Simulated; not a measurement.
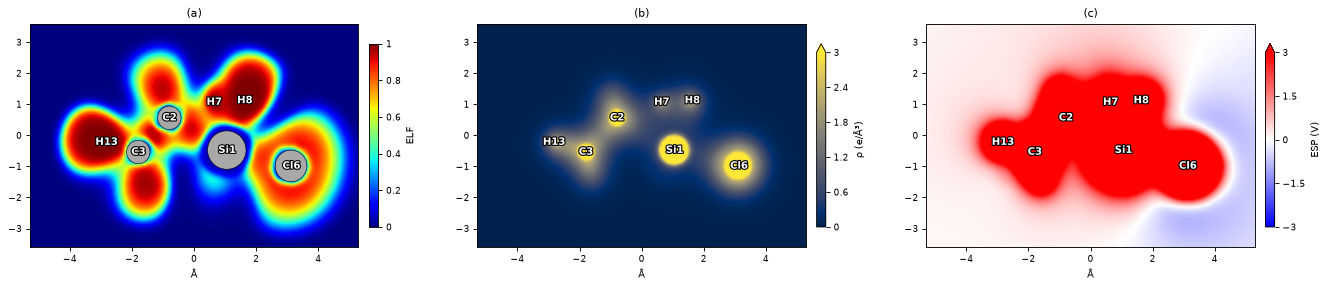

ClH4Si···C2H5. (a) ELF; (b) total electron density; (c) electrostatic potential on the plane of atoms Cl6, Si1 and H8. Grey discs cover the atomic cores in the ELF map.

A transition-state structure; geometry: PBE0-D4/def2-TZVP.

Level of theory: RKS PBE0-D4/def2-TZVPP.

Input file:

```
crystal:
  periodic: [false, false, false]
  atoms:
    - {symbol: Si, position_ang: [-0.610719, 0.889917, 0.762798]}
    - {symbol: C, position_ang: [0.521274, -0.743106, -0.000194]}
    - {symbol: C, position_ang: [0.248105, -0.632030, -1.494305]}
    - {symbol: H, position_ang: [-1.822302, 0.109840, 0.436351]}
    - {symbol: H, position_ang: [0.091927, 1.823295, -0.135854]}
    - {symbol: Cl, position_ang: [-1.553575, 2.302166, 2.050797]}
    - {symbol: H, position_ang: [0.550035, -0.029903, 1.353721]}
    - {symbol: H, position_ang: [0.333965, 0.544757, 2.125932]}
    - {symbol: H, position_ang: [0.111012, -1.680031, 0.393737]}
    - {symbol: H, position_ang: [1.609846, -0.775111, 0.161923]}
    - {symbol: H, position_ang: [-0.825652, -0.565175, -1.696388]}
    - {symbol: H, position_ang: [0.719520, 0.257195, -1.919883]}
    - {symbol: H, position_ang: [0.626764, -1.501813, -2.038635]}
basis:
  gaussian: {orbitals: def2-TZVPP}
hamiltonian: {xc: pbe0, dispersion: d4}
output: {orbitals: {seedname: orbitals}}
```

Run with:

```sh
dft run in.yaml --threads 8 --pin off --events-out ev --progress --plain --max-ram 19148MiB
```

What does the map show?

Atoms in the plane: Si, C, Cl and H. C2···H7 (1.53 Å): the density falls to about 0.69 e/Å³ on the way; the ELF climbs to about 0.95 towards the hydrogen, as it does in any bond to H. C–C (1.52 Å): ρ is about 1.6 e/Å³ halfway; the ELF peaks at about 0.95 between the atoms, as expected for a shared electron pair. Si–Cl (2.13 Å): the density is about 0.8 e/Å³ at the midpoint; the ELF peaks at about 0.85 between the atoms: a shared but strongly polarised pair. C–H (1.09 Å): ρ at the midpoint is about 2 e/Å³; the ELF climbs to about 1 towards the hydrogen; an ordinary covalent bond to hydrogen. The ELF also peaks beside Cl6, away from the bonds: lone-pair regions. Outside the dense part of the complex the potential is most negative (−0.9 V) near Cl6.

Cost: the PBE0-D4/def2-TZVPP run behind this (13 atoms in its input) needed 1.1 s of wall time on 8 threads of Intel Xeon 6975P-C. The host was shared, and the program was a development build.
